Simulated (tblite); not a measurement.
# Frequency calculation, with input and output: C2H5SSi

System: C2H5SSi, multiplicity 2.
Method: GFN2-xTB harmonic vibrations, gas phase (tblite 0.8.0).

It belongs to a series of runs on one base structure; here: X = H replaced by C(S)CH3.

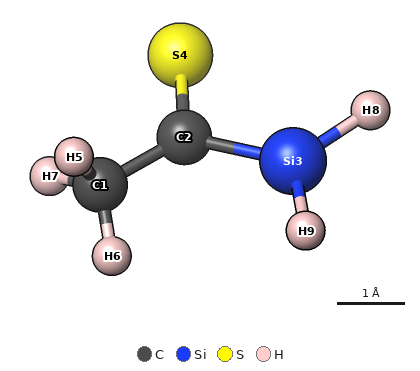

The structure (ball-and-stick view, seen at a tilt; atoms are numbered from 1 in the order of the input).

## Input file
```
{"job": {"kind": "ir", "xc": "GFN2-xTB", "basis": "xTB"}, "charge": 0, "multiplicity": 2}
C     -1.312015    -0.079299     0.025801
C      0.049372     0.538187    -0.093874
Si     1.593157    -0.401731     0.024600
S      0.198089     2.201025    -0.318166
H     -1.564906    -0.234934     1.076430
H     -1.358833    -1.044497    -0.477313
H     -2.057129     0.588168    -0.402081
H      2.863811     0.284564    -0.073860
H      1.602015    -1.845489     0.213284
```

The first line tells a small driver script what to run in tblite; the rest is the geometry in Å.

Run on 1 CPU thread, shared host.

Run as:
```bash
OMP_NUM_THREADS=1 python <driver script> task.json out
```

## The program's output
```
mode    cm-1     km/mol
  1     -32.6      0.10
  2     178.8      1.87
  3     208.3      0.05
  4     306.5      4.33
  5     310.8      0.75
  6     415.2      9.59
  7     462.0     57.50
  8     624.2      1.32
  9     744.7    182.31
 10     891.7      3.95
 11     989.2      5.88
 12    1121.4     19.10
 13    1189.7      8.08
 14    1390.7      5.64
 15    1464.7      5.03
 16    1472.8      4.14
 17    2330.1    245.32
 18    2418.3    197.38
 19    2971.3     14.01
 20    3000.9     15.39
 21    3034.0      9.19
```

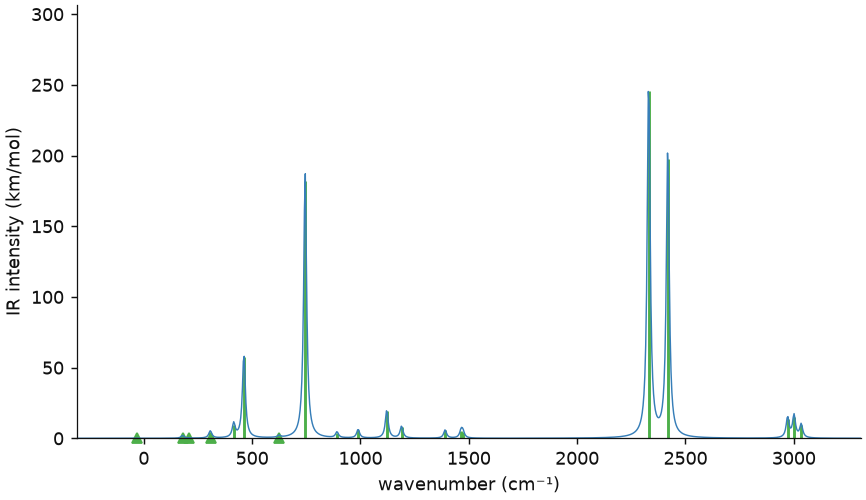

Harmonic infrared spectrum, unscaled: sticks (degenerate modes added up, dark ones marked on the axis) with a Lorentzian envelope of 16 cm⁻¹ full width, scaled to the tallest stick; imaginary modes are drawn at negative wavenumbers. 21 modes from 33i to 3034 cm⁻¹, 1 imaginary beyond 8i (33i cm⁻¹): not a clean minimum; so soft a mode can be a shallow saddle, an incomplete relaxation or noise of the force constants. The strongest line is at 2330 cm⁻¹ (245 km/mol).

## Results in brief

| quantity | value |
| --- | --- |
| outcome | converged |
| total energy | −319.2511 eV |
| zero-point energy | 36.4900 kcal/mol |
| peak memory | 0.18 GiB |

Run time: the GFN2-xTB harmonic vibrations run behind this (9 atoms in its input) took 0.17 s on one thread of Arm Neoverse V1. The machine was shared, so the time is rough.
